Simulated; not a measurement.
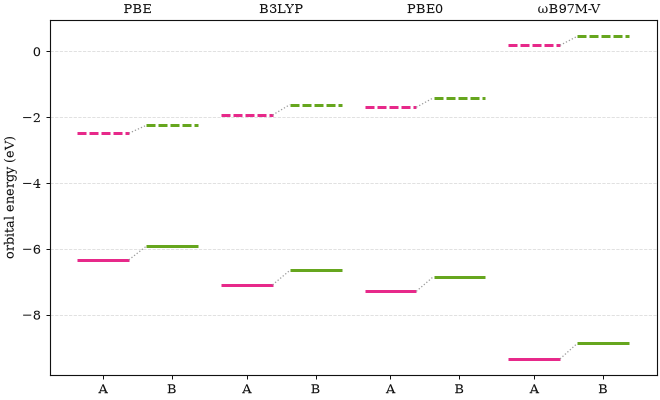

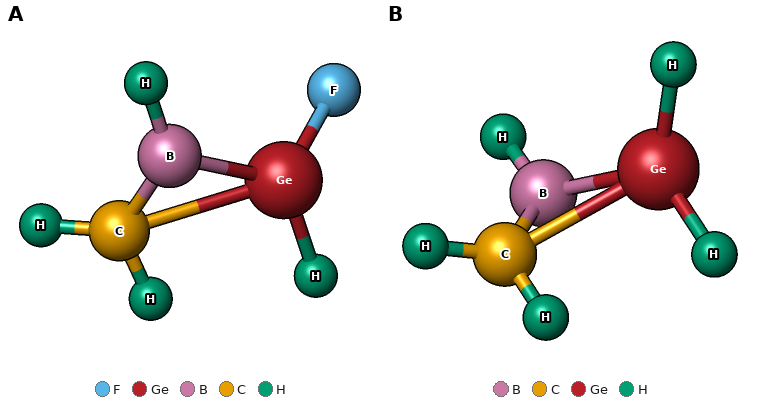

One change: A, CH₄BFGe (SMILES [F][Ge@H]1[BH][CH2]1), becomes B, CH₅BGe (SMILES [BH]1[CH2][GeH2]1). F on Ge is replaced by H. HOMO (solid) and LUMO (dashed) computed in def2-TZVPP at PBE0-D4/def2-TZVP geometries, both minima by their frequencies, gas phase. Empty levels above zero depend strongly on the basis.

Question: What does the change do to HOMO and LUMO?

Answer: PBE: the HOMO rises by 0.41 eV, the LUMO rises by 0.24 eV, and the separation goes from 3.84 to 3.67 eV. B3LYP: the HOMO rises by 0.44 eV, the LUMO rises by 0.31 eV, and the separation goes from 5.16 to 5.03 eV. PBE0: the HOMO rises by 0.45 eV, the LUMO rises by 0.29 eV, and the separation goes from 5.59 to 5.43 eV. ωB97M-V: the HOMO rises by 0.47 eV, the LUMO rises by 0.27 eV, and the separation goes from 9.52 to 9.33 eV.

Question: Do the functionals agree on the effect?

Answer: They agree on the direction for both levels; the HOMO shift lies between 0.41 and 0.47 eV and the LUMO shift between 0.24 and 0.31 eV, while the separations themselves differ by up to 5.7 eV between functionals.
